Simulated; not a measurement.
# What other settings do to the phonons of SnO2 (model cell, started as CdI2 type)

Which inputs matter for the phonons of SnO2 (model cell, started as CdI2 type), and which break the run?

Main program and level: unnamed code; DFT PBE, scalar-relativistic, plane waves, PAW.

The structure was built from a prototype and need not be the compound's stable phase.

## Step 1: Starting point

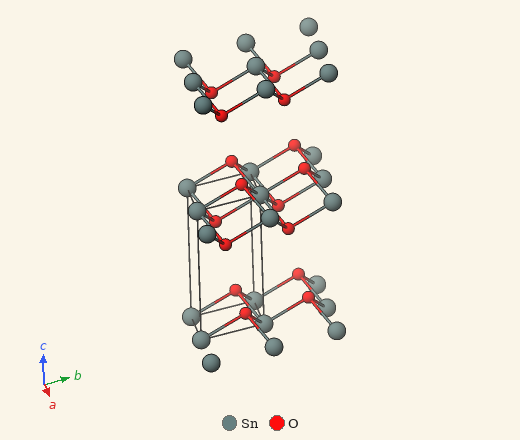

Start, viewed slightly off an axis; tin teal, oxygen red. 2×2×2 cells are drawn. Bonds to atoms that aren't drawn are left out. Some periodic images of atoms are drawn too.

## Step 2: Modes at Γ

The cell comes from relaxations at this level that are not shown. The zone centre comes first: it holds the modes that light can see, as far as symmetry allows. The response to a homogeneous field gives the Born charges and the dielectric tensor, and its change with displacement the Raman tensors.

File input.yaml:

```yaml
crystal:
  lattice:
    - [3.2279749001, 0.0, 0.0]
    - [-1.6139874501, 2.7955082663, 0.0]
    - [0.0, 0.0, 5.5239656407]
  atoms:
    - { symbol: Sn, position: [0.0, 0.0, 0.0] }
    - { symbol: O, position: [0.3333333333, 0.6666666667, 0.1831356204] }
    - { symbol: O, position: [0.6666666667, 0.3333333333, 0.8168643796] }
kpoints:
  mp_grid: { grid: [9, 9, 6] }
hamiltonian:
  xc: pbe
scf:
  occupations: { method: fixed }
output:
  eigenvalues: true
phonons:
  method: dfpt
  dielectric: true
  rigid_motions: translations
  raman: true
```

Started as:

```
$ dft run input.yaml --threads 4 --pin off --max-ram 7168MiB --backend cpu --events-out ev --progress --plain --runs-dir out
```

Numbers of over 12 decimals in the logs are rounded to 6 here.

The log of the run:

```text
Engine: dft, aarch64-unknown-linux-gnu
Pseudopotentials: kind: paw
Pseudopotential: Sn, paw, valence charge 14, recommended cutoff 420 eV (normal), Sn.paw
Pseudopotential: O, paw, valence charge 6, recommended cutoff 420 eV (normal), O.paw
Functional definition: PBE
  parameter kappa = 0.804
  parameter beta = 0.066725
  exchange = pbe_x(kappa = kappa, mu = beta*pi^2/3)
  correlation = pbe_c(beta = beta)
Crystal: 3 atoms, lattice volume = 49.847 Å³
Basis set: ecut = 420 eV, 991 PW (Γ), exchange–correlation on 48×48×80 points (8 copies of the dense FFT grid, shifted against one another)
Bands: 17, of which v1, the nominal top of the filled ones, is band 13 counted from 1 (12 counted from 0)
Symmetry: 12 space group operations
k-points: 140 of 486 (irreducible under 2 space group operations, time reversal used)
Non-local potential: Sn, projectors of the file, l = 0: 2, l = 1: 2, l = 2: 2, l = 3: 2
Non-local potential: O, projectors of the file, l = 0: 2, l = 1: 2, l = 2: 1
PAW form: soft (Blöchl's): semilocal exchange-correlation on the pseudo side does not see the compensation charge
PAW one-centre angular grid: Sn, 590 points (default); XC on 64 Gauss nodes
PAW one-centre angular grid: O, 110 points (default); XC on 64 Gauss nodes
Initial density: superposition of atomic densities (neutral atoms: chi_scale 0, normalization atom), corrected by the library's trained network
Initial wavefunctions: pseudopotential atomic-orbital guess
Functional: x = pbe(κ = 0.804, μ = 0.219515), c = pbe(β = 0.066725)
SCF iter   1: F=—  HF=-7158.527300 eV  |F-HF|=—  |Δ(HF+E_count)|=         —  Δρ=2.32e-3  dr2=1.58e-3  ethr=1.77e-3  ⟨swp⟩=5.0  Hψ=10839  notcnv=0  defer=276
preconditioner: auto → none  [insulator: Δε(μ)=2.302 eV  Ē_g=19.536 eV  n_scr=10 (ndim 8)  ℏωp=26.8 eV  f_vac=0.272  ε∞_Penn≈2.9]
SCF iter   2: F=—  HF=-7158.526929 eV  |F-HF|=—  |Δ(HF+E_count)|=   3.71e-4  Δρ=1.06e-3  dr2=1.72e-4  ethr=6.06e-6  ⟨swp⟩=2.0  Hψ=5597  notcnv=0  defer=280
SCF iter   3: F=—  HF=-7158.527075 eV  |F-HF|=—  |Δ(HF+E_count)|=   1.46e-4  Δρ=3.80e-4  dr2=4.55e-5  ethr=6.61e-7  ⟨swp⟩=3.0  Hψ=4480  notcnv=0  defer=280
SCF iter   4: F=—  HF=-7158.527094 eV  |F-HF|=—  |Δ(HF+E_count)|=   1.91e-5  Δρ=1.85e-4  dr2=1.06e-5  ethr=1.75e-7  ⟨swp⟩=2.0  Hψ=3382  notcnv=0  defer=119
SCF iter   5: F=—  HF=-7158.527095 eV  |F-HF|=—  |Δ(HF+E_count)|=   9.64e-7  Δρ=3.17e-5  dr2=2.20e-7  ethr=4.06e-8  ⟨swp⟩=2.0  Hψ=3145  notcnv=0  defer=16
SCF iter   6: F=—  HF=-7158.527096 eV  |F-HF|=—  |Δ(HF+E_count)|=   7.65e-7  Δρ=5.11e-6  dr2=6.58e-9  ethr=8.48e-10  ⟨swp⟩=2.0  Hψ=4035  notcnv=0  defer=6
SCF iter   7: F=-7158.527096 eV  HF=-7158.527096 eV  |F-HF|=6.37e-12  |Δ(HF+E_count)|=   8.80e-9  Δρ=4.57e-7  dr2=6.93e-11  ethr=1.00e-12  ⟨swp⟩=8.3  Hψ=17752  notcnv=0
SCF 1 converged in 7 iterations: F = -7158.527096 eV  dr2 = 6.93e-11
  greatest PAW one-centre occupation: 0.996 electrons in one spin orbital (limit 2), on the Sn atom at site 0 (counted from 0), in its partial waves of l = 2
NSCF: frozen V_eff on 4 k-points
DFPT response loops at Γ: preconditioner auto → none (the input reference at scf.mixing.eps_inf says where Resta's filter doesn't serve); β = 0.50; Broyden in place of MSR1
── the response to a field inside a basis, on 14×14×8 k-points: an SCF that follows is theirs, and a resumed run solves both again ──
Bands: 14, of which v1, the nominal top of the filled ones, is band 13 counted from 1 (12 counted from 0)
k-points: 420 of 1568 (irreducible under 4 space group operations)
Initial density: handed on by an earlier stage of this run
Initial wavefunctions: pseudopotential atomic-orbital guess (no wavefunctions were taken with the density)
Eigensolver: Dense (420 Hₖ)
SCF iter   1: F=—  HF=-7158.532608 eV  |F-HF|=—  |Δ(HF+E_count)|=         —  Δρ=5.82e-4  dr2=2.48e-5  ethr=1.00e-1
preconditioner: auto → none  [insulator: Δε(μ)=2.410 eV  Ē_g=16.162 eV  n_scr=10 (ndim 8)  ℏωp=26.8 eV  f_vac=0.271  ε∞_Penn≈3.8]
SCF iter   2: F=—  HF=-7158.532626 eV  |F-HF|=—  |Δ(HF+E_count)|=   1.77e-5  Δρ=2.67e-4  dr2=9.05e-6  ethr=9.53e-8
SCF iter   3: F=—  HF=-7158.532632 eV  |F-HF|=—  |Δ(HF+E_count)|=   6.44e-6  Δρ=1.31e-4  dr2=2.57e-6  ethr=3.48e-8
SCF iter   4: F=—  HF=-7158.532633 eV  |F-HF|=—  |Δ(HF+E_count)|=   8.37e-7  Δρ=1.39e-5  dr2=3.13e-8  ethr=9.90e-9
SCF iter   5: F=—  HF=-7158.532633 eV  |F-HF|=—  |Δ(HF+E_count)|=   1.92e-8  Δρ=3.47e-6  dr2=2.51e-9  ethr=1.21e-10
SCF iter   6: F=-7158.532633 eV  HF=-7158.532633 eV  |F-HF|=3.64e-12  |Δ(HF+E_count)|=   1.06e-9  Δρ=2.27e-7  dr2=9.62e-12  ethr=9.67e-12
SCF 1 converged in 6 iterations: F = -7158.532633 eV  dr2 = 9.62e-12
DFPT response loops at Γ: mixed as the last ones told, above
DFPT response loops at Γ: mixed as the last ones told, above
SCF converged after 7 iterations
Free energy (F): -7158.527096 eV
Harris-Foulkes:  -7158.527096 eV  (|F-HF|=6.37e-12)
Internal energy: -7158.527096 eV  (E = F + TS)
E sigma→0 (E₀):  -7158.527096 eV
Fermi energy:    4.149849 eV
--- Per-component energies (eV) ---
  E_band       = -180.280069
  E_kinetic    = 537.621059
  E_local      = -2577.950255  (includes V_loc(G=0)·N_el)
  E_nonlocal   = 66.360418
  E_hartree    = 1258.458813
  E_xc         = -526.989813
  E_vxc        = -281.132832  (∫ρ·V_xc dr)
  E_paw        = -4462.352558  (= ΣΔE_a)
  E_vpaw       = -442.100985  (= ΣTr[D̂ρ^β])
  E_aug_tail   = 0.004796  (compensation charges beyond the density's cutoff)
  E_ewald      = -1453.679556
  E_smearing   = -0.000000  (= −TS)
  E_closure    = 0.000000  (closes the sum)
  Σ components = -7158.527096   (vs F -7158.527096, Δ=0.00e0)
--- Band table (eV; the first three rows and the last of 140) ---
  k-point 0: bands = [... 9 lower, 2.9757, 3.4038, 3.4038, 3.8076, 6.4527, 10.0345, 14.1172, 15.4558]
  k-point 1: bands = [... 9 lower, 2.9740, 3.4057, 3.4057, 3.6813, 6.6152, 9.9819, 14.1420, 15.4523]
  k-point 2: bands = [... 9 lower, 2.9712, 3.4095, 3.4095, 3.4496, 6.9277, 9.8618, 14.2014, 15.4456]
  k-point 139: bands = [... 9 lower, 1.2684, 2.4954, 3.6930, 4.0890, 9.7835, 12.4122, 13.4908, 15.7320]
--- Phonons (Γ-DFPT): 4 representative perturbations + reference, on 140 of 486 k-points (Σ response iterations 13) ---
  k mesh reduced under 2 symmetry operations, with k and −k counted as one. Each operation leaves every solved perturbation unchanged. A smaller set is not considered because the run solves the response to a homogeneous field
  ASR residual: 2.169e-4 → 0.000e0 eV/Å²; symmetrization residual: 1.875e-5 eV/Å²
  ASR residual per site (eV/Å²): 2.17e-4 1.45e-5 1.45e-5
  Γ frequencies (cm⁻¹): 0.00 0.00 0.00 379.49 379.49 429.85 429.85 474.55 478.02
  ε∞ (high-frequency dielectric tensor):
        4.031461    -0.000000     0.000000
       -0.000000     4.031461     0.000000
        0.000000     0.000000     2.212757
  ε⁰ (static dielectric tensor: ions relaxed, cell fixed):
        9.623317    -0.000000     0.000000
       -0.000000     9.623317     0.000000
        0.000000     0.000000     2.651802
  ε⁰ − ε∞ (ionic part):
        5.591855    -0.000000     0.000000
       -0.000000     5.591855     0.000000
        0.000000     0.000000     0.439045
  softest optical mode at Γ: 379.49 cm⁻¹; the repairs (sum rule, projections) moved no ω² at Γ by more than (1.83 cm⁻¹)²
  Born effective charges Z* (e; rows j = field, columns β = displacement):
    site 0:
         4.53443   -0.00000    0.00000
         0.00000    4.53443    0.00000
         0.00000    0.00000    1.60047
    site 1:
        -2.26721    0.00000   -0.00000
        -0.00000   -2.26721   -0.00000
        -0.00000   -0.00000   -0.80024
    site 2:
        -2.26721    0.00000   -0.00000
        -0.00000   -2.26721   -0.00000
        -0.00000   -0.00000   -0.80024
  Z* charge neutrality: 1.198e-3 e pre-enforcement
  solved inside a basis spanned on kpoints, on 14×14×8 k-points: ε∞ is read to err by 1.0e-2, Z* by 1.5e-2 e (field_mesh: kpoints solves on kpoints); Z* is corrected for what the basis lacks
  Raman tensors (in the event stream and the table raman_tensors.tsv): an entry may err by 3.8e-3 Å², one of the second-order susceptibility by 3.1e-20 pm/V (basis, points and sum rule); their sum over the sites missed zero by 8.882e-16 Å² ahead of its enforcement
  optical modes at Γ without the LO–TO term, one row a degenerate level:
      ω (cm⁻¹)  modes    IR ((D/Å)²/amu)  static Raman (Å⁴/amu)  depolarisation
        379.49      2            37.6412                 0.0000               —
        429.85      2             0.0000                 4.9892           0.750
        474.55      1             0.0000               115.3145           0.020
        478.02      1             2.3447                 0.0000               —
  optical modes at Γ + LO–TO along q̂ = [1.0000, 0.0000, 0.0000]:
      ω (cm⁻¹)  modes    IR ((D/Å)²/amu)  static Raman (Å⁴/amu)  depolarisation
        379.49      1            18.8206                 0.0000               —
        429.85      2             0.0000                 4.9892           0.750
        474.55      1             0.0000               115.3145           0.020
        478.02      1             2.3447                 0.0000               —
        586.31      1            18.8206                 0.0000               —
  optical modes at Γ + LO–TO along q̂ = [0.0000, 1.0000, 0.0000]:
      ω (cm⁻¹)  modes    IR ((D/Å)²/amu)  static Raman (Å⁴/amu)  depolarisation
        379.49      1            18.8206                 0.0000               —
        429.85      2             0.0000                 4.9892           0.750
        474.55      1             0.0000               115.3145           0.020
        478.02      1             2.3447                 0.0000               —
        586.31      1            18.8206                 0.0000               —
  optical modes at Γ + LO–TO along q̂ = [0.0000, 0.0000, 1.0000]:
      ω (cm⁻¹)  modes    IR ((D/Å)²/amu)  static Raman (Å⁴/amu)  depolarisation
        379.49      2            37.6412                 0.0000               —
        429.85      2             0.0000                 4.9892           0.750
        474.55      1             0.0000               115.3145           0.020
        523.30      1             2.3447                 0.0000               —
```

Run time: 7.7 min. Hardware: 4 threads of Arm Neoverse V2, shared host; peak memory 3 GiB; 30 min of CPU time.

Numbers from this step:

| Property | Result |
| --- | --- |
| gap on the k-mesh | 2.303 eV |
| volume per atom | 16.62 Å³ |
| sum-rule residual before enforcement | 2.17e-4 eV/Å² |
| miss of the charge sum rule | 0.001198 e |
| estimated error of the dielectric tensor | 0.01005 |
| estimated error of the Born charges | 0.01544 e |
| point group | -3m |
| highest optical mode at the zone centre (no LO-TO term) | 478.0 cm⁻¹ |
| lowest optical zone-centre mode | 379.5 cm⁻¹ |
| mean high-frequency dielectric constant | 3.425 |
| largest Born charge (third of the trace) | 3.556 e |
| mean static dielectric constant | 7.299 |
| top of the zone-centre spectrum with the field | 586.3 cm⁻¹ |

Without the LO-TO term. Patterns of degenerate modes are one choice out of their space. The modes at Γ (shares of kinetic energy by element, %):

```
mode  frequency (cm⁻¹)  symmetry  Sn %  O %
   1               0.0  acoustic    79   21
   2               0.0  acoustic    79   21
   3               0.0  acoustic    79   21
   4             379.5        Eu    21   79
   5             379.5        Eu    21   79
   6             429.9        Eg     0  100
   7             429.9        Eg     0  100
   8             474.6       A1g     0  100
   9             478.0       A2u    21   79
```

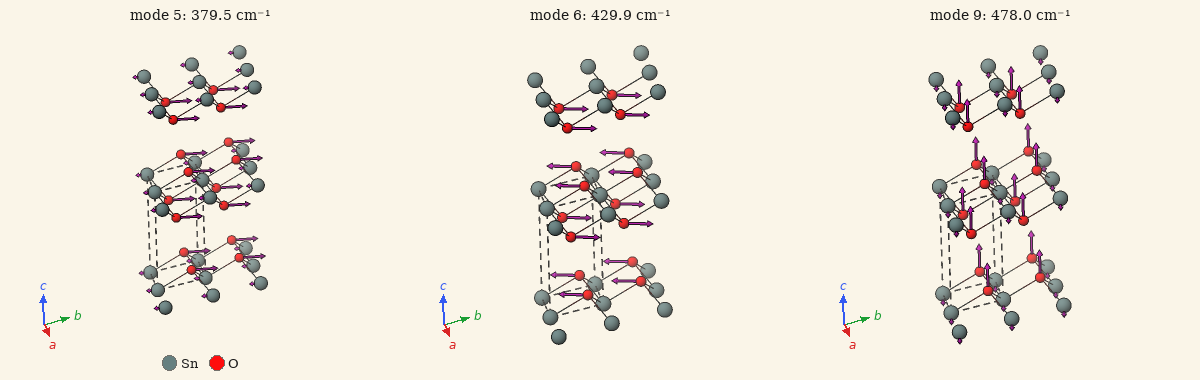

Displacement patterns of modes 5, 6 and 9 at Γ; arrows are exaggerated. Bonds to atoms that aren't drawn are left out. 2×2×2 cells are drawn. Some periodic images of atoms are drawn too.

Before it was imposed, the acoustic sum rule was missed by 2.2e-4 eV/Å² and the charge sum rule by 0.0012 e. Small misses are needed for a sound result but don't prove that mesh and cutoff are converged. The lowest optical mode is real, 379 cm⁻¹.

## Step 3: The dispersion

Stability and thermal properties need the whole zone. Linear response on a 3×3×2 q mesh gives force constants as far as a supercell of that size would, and the tensors from the zone-centre run are typed in so that the long-range dipole term is interpolated apart.

input.yaml, the sections that differ from step 2:

```yaml
phonons:
  method: dfpt
  qmesh: [3, 3, 2]
  temperatures: { t_max: 1000, t_step: 50 }
  qpath:
    path:
      - [[0.0, 0.0, 0.0], [0.5, 0.0, 0.0], [0.33333333, 0.33333333, 0.0], [0.0, 0.0, 0.0], [0.0, 0.0, 0.5], [0.5, 0.0, 0.5], [0.33333333, 0.33333333, 0.5], [0.0, 0.0, 0.5]]
      - [[0.5, 0.0, 0.5], [0.5, 0.0, 0.0]]
      - [[0.33333333, 0.33333333, 0.5], [0.33333333, 0.33333333, 0.0]]
    npoints: 10
  non_analytic_term:
    high_frequency_dielectric_tensor: [[4.0315, 0.0, 0.0], [0.0, 4.0315, 0.0], [0.0, 0.0, 2.2128]]
    born_effective_charges:
      - { species: Sn, tensor: [[4.5344, 0.0, 0.0], [0.0, 4.5344, 0.0], [0.0, 0.0, 1.6005]] }
      - { species: O, tensor: [[-2.2672, 0.0, 0.0], [0.0, -2.2672, 0.0], [0.0, 0.0, -0.8002]] }
      - { species: O, tensor: [[-2.2672, 0.0, 0.0], [0.0, -2.2672, 0.0], [0.0, 0.0, -0.8002]] }
    source: "zone-centre run at this cell"
# crystal, kpoints, hamiltonian, scf, output: as in step 2
```

The log of the run:

```text
Warning: phonons: the dynamical matrix that this run interpolates holds no multipole term above the dipole-dipole one, and a site of this crystal is no centre of inversion, so its interpolated transverse optical and acoustic branches and sound speeds can stay off near Gamma, and the density of states and the thermodynamics with them. What a run solves at a wave vector of phonons.qpoints, Gamma apart, where the deck admits one, is free of this, and under fd what a larger phonons.supercell samples
[...]
Crystal: 3 atoms, lattice volume = 49.847 Å³
Basis set: ecut = 420 eV, 991 PW (Γ), exchange–correlation on 48×48×80 points (8 copies of the dense FFT grid, shifted against one another)
Bands: 17, of which v1, the nominal top of the filled ones, is band 13 counted from 1 (12 counted from 0)
Symmetry: 12 space group operations
k-points: 62 of 486
[...]
SCF iter   1: F=—  HF=-7158.527332 eV  |F-HF|=—  |Δ(HF+E_count)|=         —  Δρ=2.33e-3  dr2=1.59e-3  ethr=1.77e-3  ⟨swp⟩=5.0  Hψ=4822  notcnv=0  defer=122
[...]
SCF iter   8: F=-7158.527096 eV  HF=-7158.527096 eV  |F-HF|=9.09e-13  |Δ(HF+E_count)|=  3.64e-12  Δρ=1.25e-7  dr2=4.81e-12  ethr=1.00e-12  ⟨swp⟩=9.1  Hψ=6555  notcnv=0
SCF 1 converged in 8 iterations: F = -7158.527096 eV  dr2 = 4.81e-12
[...]
NSCF: frozen V_eff on 62 k-points
[...]
DFPT response loops at q = (0, 0, 0) (fractional): preconditioner auto → none (the input reference at scf.mixing.eps_inf says where Resta's filter doesn't serve); β = 0.50; Broyden in place of MSR1
[...]
WARN: phonons: 18 modes above zero would be rigid motions if what is in doubt were free, and are counted in the zero-point energy, free energy, entropy and heat capacity. With what each adds to F at 1000 K, by the weight of its row in the mesh: 1.22 cm⁻¹ (-0.000 eV; rigid weight 1.000, of which rotation 0.000), 1.22 cm⁻¹ (-0.000 eV; rigid weight 1.000, of which rotation 0.000), 2.35 cm⁻¹ (-0.000 eV; rigid weight 1.000, of which rotation 0.000), 2.35 cm⁻¹ (-0.000 eV; rigid weight 1.000, of which rotation 0.000), 3.32 cm⁻¹ (-0.000 eV; rigid weight 1.000, of which rotation 0.000), 3.32 cm⁻¹ (-0.000 eV; [rest of the remark cut]
SCF converged after 8 iterations
Free energy (F): -7158.527096 eV
[...]
Internal energy: -7158.527096 eV  (E = F + TS)
E sigma→0 (E₀):  -7158.527096 eV
Fermi energy:    4.149850 eV
[...]
--- Band table (eV; the first three rows and the last of 62) ---
  k-point 0: bands = [... 9 lower, 2.9757, 3.4038, 3.4038, 3.8076, 6.4527, 10.0345, 14.1172, 15.4558]
  k-point 1: bands = [... 9 lower, 2.9740, 3.4057, 3.4057, 3.6813, 6.6152, 9.9819, 14.1420, 15.4523]
  k-point 2: bands = [... 9 lower, 2.9712, 3.4095, 3.4095, 3.4496, 6.9277, 9.8618, 14.2014, 15.4456]
  k-point 61: bands = [... 9 lower, 0.6109, 1.5731, 4.0434, 4.0434, 10.3647, 13.6226, 14.4535, 14.4535]
--- Phonons (Γ-DFPT): 4 representative perturbations + reference (Σ response iterations 13) ---
  ASR residual: 1.124e-4 → 0.000e0 eV/Å²; symmetrization residual: 3.446e-6 eV/Å²
  ASR residual per site (eV/Å²): 1.12e-4 2.76e-5 2.76e-5
  Γ frequencies (cm⁻¹): 0.00 0.00 0.00 379.49 379.49 429.85 429.85 474.55 478.02
--- Phonons (arbitrary-q DFPT): 6 irreducible q on the 3×3×2 mesh ---
  q = [0.0000, 0.0000, 0.0000] (star 1, of the zone-centre solve; hermiticity 3.25e-7, symmetrization 7.25e-11): -0.00 0.00 0.00 379.49 379.49 429.85 429.85 474.55 478.02
  q = [0.0000, 0.0000, -0.5000] (star 1, 4 solved perturbations in 404 linear systems a pass and spin channel, the states on 140 of 486 k-point pairs; hermiticity 2.82e-7, symmetrization 9.08e-10): 4.70 4.70 14.39 380.00 380.00 429.36 429.36 474.06 524.25
  q = [0.0000, 0.3333, 0.0000] (star 6, 6 solved perturbations on 270 of 486 k-point pairs; hermiticity 1.78e-7, symmetrization 5.80e-11): 72.51 135.80 228.55 351.04 390.88 450.71 473.47 505.23 566.18
[...]
sum rule: each row above includes the acoustic sum rule's correction from the zone centre's row sums; it moved no ω² by more than (0.69 cm⁻¹)²
  mesh force constants: q→R imaginary residual 0.00e0; ASR residual 1.124e-4 → 0.000e0 eV/Å²; symmetrization residual 1.421e-14 eV/Å²
  interpolated dispersion: 94 rows × 9 modes
  density of states and harmonic sums: on the 24×24×12 q-mesh, interpolated from the force constants of a 3×3×2 supercell (with the dipole–dipole term of supplied tensors)
  largest difference from the sums on the solved wave vectors: F 1.91e-2 eV, S 3.35e-5 and C_V 1.41e-5 eV/K
  zero-point energy: 0.196089 eV/cell   skipped modes (ω ≤ 0): 4, of them read as no rigid motion or as one in doubt: 1 (8.681e-4 modes/cell left out, lowest -2.03 cm⁻¹)   rigid motions above zero, counted: 18   left out of the sums: 1.45e-4 of the cell's modes: C_V's classical limit lies that fraction below 3 k_B per atom; for a crystal, a wire or a layer, F and S can be off by more, and a phonons.interpolated_qmesh denser along its periods is the remedy for the sampling
```

Wall time 91 s (4 threads); peak memory 0.85 GiB; 5.9 min of CPU time.

This step gave:

| Property | Result |
| --- | --- |
| sum-rule residual before enforcement | 1.12e-4 eV/Å² |
| lowest frequency on the path | -1.999 cm⁻¹ |
| highest frequency on the path or at a solved wavevector | 586.3 cm⁻¹ |
| lowest mode on the q mesh (acoustic modes at Γ apart) | 4.7 cm⁻¹ |

Frequencies (cm⁻¹) solved at each irreducible wavevector; negative means imaginary. Frequencies by wavevector, by row:

```
q in reciprocal lattice units  star  mode 1  mode 2  mode 3  mode 4  mode 5  mode 6  mode 7  mode 8  mode 9
                        0 0 0     1       0       0       0   379.5   379.5   429.9   429.9   474.6     478
                     0 0 -0.5     1     4.7     4.7    14.4     380     380   429.4   429.4   474.1   524.2
                   0 0.3333 0     6    72.5   135.8   228.6     351   390.9   450.7   473.5   505.2   566.2
                0 0.3333 -0.5     6    77.2   135.8   228.5   352.3     397   438.9   472.9   508.8   559.2
              0.3333 0.3333 0     2    89.2   233.1   233.1   388.2   388.2   404.2     514     514   538.5
           0.3333 0.3333 -0.5     2    96.7   233.1   233.1   381.3   381.3   406.5   515.5   515.5   537.4
```

Symmetry leaves 6 wavevectors to solve. The lowest mode among them, the acoustic zeros apart, lies at q = (0, 0, -0.5) and is real, 4.7 cm⁻¹.

(Part 1 of 3 ends here.)

[Logs are printed without paths, hosts, clocks, repeated set-up lines and the standing remarks that a program may print on its own settings, such as how far it seeks lower states.]

[Hosts, paths, dates, database ids (printed as entryN), source tags and the programs' standing remarks are cut or masked in the printed files.]
